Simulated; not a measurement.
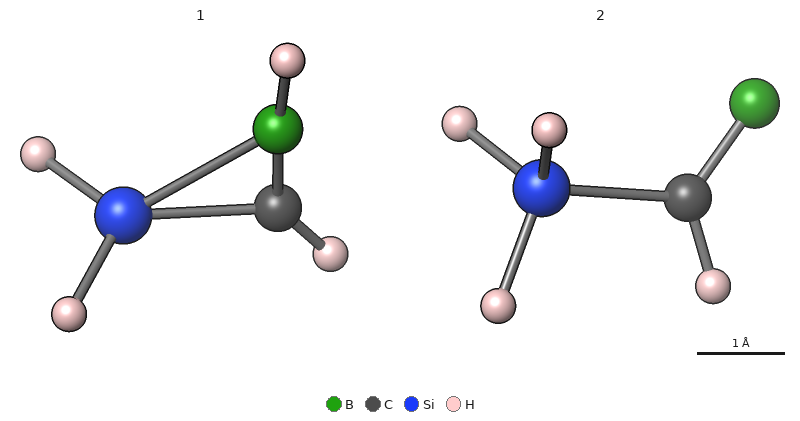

Two geometries of CH₄BSi (multiplicity 2), drawn at one scale. One is the start of a relaxation, the other its converged end. The picture is a ball-and-stick view, seen at a tilt.

Computed with UKS PBE0-D4/def2-TZVP. (force threshold 0.005 eV/Å; at most 200 steps)

**Which one is relaxed?**

Structure 1 is the relaxed one. The atom that moves furthest after the best rigid fit is an H atom (1.80 Å). By element the largest moves are H 1.80 Å, B 1.71 Å, Si 0.60 Å, C 0.18 Å. Among the contacts that change: B–H 3.435 → 1.178 Å, H–Si 1.469 → 3.063 Å, B–Si 2.896 → 2.179 Å, C–Si 1.887 → 1.817 Å. New bonds form, among them: B–H (3.44 → 1.18 Å). Bonds break, among them: H–Si (1.47 → 3.06 Å). Bond angles that change, for instance: B–C–Si 124.2° → 84.8°, B–C–H 123.8° → 145.3°, Si–C–H 112.0° → 129.9°. After 32 accepted moves (35 points after the start) the energy has fallen by 28.6 kcal/mol. The largest force component goes from 0.75 to 0.0035 eV/Å. The line search rejected the trial steps at points 3, 21, 29 of the run. The run took 3.1 min on 2 threads of Intel Xeon Platinum 8175M @ 2.50GHz (shared host).
